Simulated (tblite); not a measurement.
**Relaxed scan of C4H6O**

The run: relaxed scan of C4H6O, SMILES C=C(C)C=O. Method and program: GFN2-xTB relaxed scan under a harmonic restraint, gas phase (tblite 0.8.0).

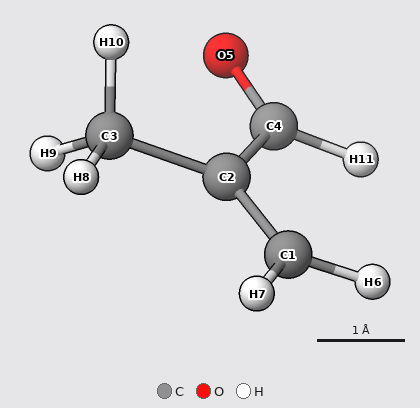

Figure 1. The input geometry (ball-and-stick view, seen at a tilt; atoms are numbered from 1 in the order of the input). Bond lengths as drawn: C–C 1.33 to 1.49 Å, C–H 1.08 to 1.11 Å and C–O 1.20 Å.

Input file
```
{"job": {"xc": "GFN2-xTB", "basis": "xTB", "coordinate": [["t", [0, 1, 3, 4], 0.25], ["t", [0, 1, 3, 10], 0.25], ["t", [2, 1, 3, 4], 0.25], ["t", [2, 1, 3, 10], 0.25]], "kind": "drive"}, "charge": 0, "multiplicity": 1}
C     -0.576859    -1.252416     0.542288
C      0.005278    -0.170851     0.027086
C     -0.579392     1.203418     0.080522
C      1.309550    -0.296159    -0.645826
O      1.924012     0.611889    -1.142822
H     -0.117146    -2.225007     0.480175
H     -1.529661    -1.203090     1.042048
H     -1.537796     1.206952     0.591533
H     -0.705640     1.586230    -0.930996
H      0.108528     1.873564     0.593729
H      1.704550    -1.331860    -0.663701
```

The first line tells a small driver script what to run in tblite; the rest is the geometry in Å.

Machine: 1 CPU thread, shared host.

Run as:
```bash
OMP_NUM_THREADS=1 python <driver script> task.json out
```

Log
```
point  coordinate     E/eV
  0    -75.100     -425.40877
  1    -60.300     -425.37087
  2    -45.400     -425.31649
  3    -30.300     -425.26092
  4    -15.100     -425.22019
  5      0.200     -425.20886
  6     15.400     -425.22855
  7     30.500     -425.27072
  8     45.500     -425.32138
  9     60.400     -425.36534
 10     75.300     -425.39283
 11     90.100     -425.40174
```

Summary

- outcome: converged
- wall time: 0.56 s
- peak memory: 0.19 GiB

Hardware: one thread of AMD EPYC 9R45. The machine was shared with other jobs.
